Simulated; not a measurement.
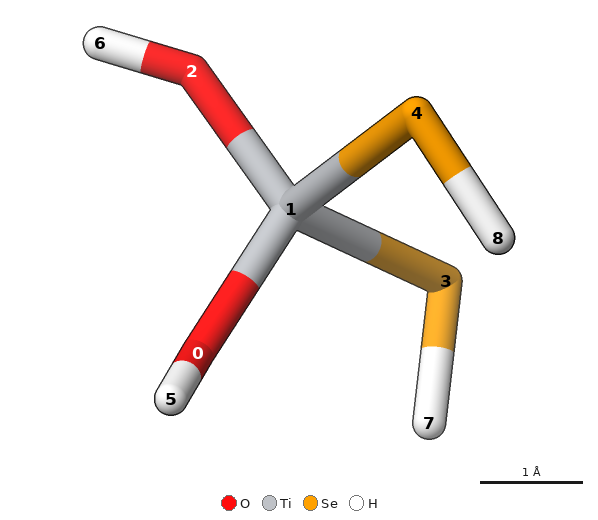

The picture shows the input geometry. Atoms are numbered from 0, in the order of the input.

Input file:

```yaml
crystal:
  periodic: [false, false, false]
  atoms:
    - {symbol: O, position_ang: [0.185852, 0.919285, -1.296419]}
    - {symbol: Ti, position_ang: [0.300879, -0.137622, 0.117553]}
    - {symbol: O, position_ang: [1.939018, -0.510998, 0.660742]}
    - {symbol: Se, position_ang: [-0.888056, -2.207289, -0.378479]}
    - {symbol: Se, position_ang: [-0.688202, 0.965694, 2.046972]}
    - {symbol: H, position_ang: [-0.025286, 1.820218, -1.540281]}
    - {symbol: H, position_ang: [2.857790, -0.336907, 0.454741]}
    - {symbol: H, position_ang: [-1.582777, -1.529704, -1.483543]}
    - {symbol: H, position_ang: [-2.010819, 0.971025, 1.401613]}
basis:
  gaussian: {orbitals: "6-31G*"}
hamiltonian: {xc: {name: r2SCAN}}
md: {timestep: 0.5 fs, n_steps: 50, ensemble: nve, temperature: 1500, initial_velocities: maxwell_boltzmann, seed: 119}
```

It was started with:

```sh
dft run in.yaml --threads 4 --pin off --events-out ev --progress --plain --max-ram 11315MiB
```

Output (its end):

```
mean field -157956.86762748 eV, -5804.8078182997 hartree, gradient 8.6e-6 eV, S^2 0.000000; 1 other end points of the search recorded, 0 dependent functions left out
the calculation of the forces begins
reference -157956.86765301 eV, -5804.8078192377 hartree; 55, 55 occupied and 89, 89 virtual orbitals, 1600 factors
md step    50: t =    25.00 fs  T =   652.7 K  F+E_penalty+E_count = -157956.86762748 eV  E_kin = 0.590577 eV  conserved = -157956.27705080 eV  (59 SCF iters)
Total energy: -157956.86765301 eV, -5804.8078192377 hartree
Atom 0 at    -0.045686     0.926601    -1.286316 Å, force     0.453047    -1.490926     1.656750 eV/Å
Atom 1 at     0.328847    -0.129925     0.096838 Å, force    -0.002131    -0.121234    -0.496966 eV/Å
Atom 2 at     1.941029    -0.508701     0.865009 Å, force    -0.718277     2.225313     2.418605 eV/Å
Atom 3 at    -0.900633    -2.203490    -0.394240 Å, force     0.206357    -0.096571     0.231557 eV/Å
Atom 4 at    -0.637282     0.950887     2.028291 Å, force    -1.980218     0.782533    -0.988848 eV/Å
Atom 5 at    -0.158261     1.541394    -1.979662 Å, force    -0.030659     1.157832    -1.250969 eV/Å
Atom 6 at     1.924676     0.107951     1.752645 Å, force     0.412371    -1.995071    -2.820917 eV/Å
Atom 7 at    -1.355915    -1.826088    -1.742846 Å, force    -0.004886     0.174420    -0.055225 eV/Å
Atom 8 at    -1.860630     1.445726     1.081922 Å, force     1.664397    -0.636296     1.306013 eV/Å
Dipole moment:     0.009671     0.636001    -0.420604 e Å
```

The run converged.

A run of the calculation behind this (9 atoms in its input) took 5 min (wall time) on 4 threads of Arm Neoverse V2. The host was shared with other jobs. The program was a development build.
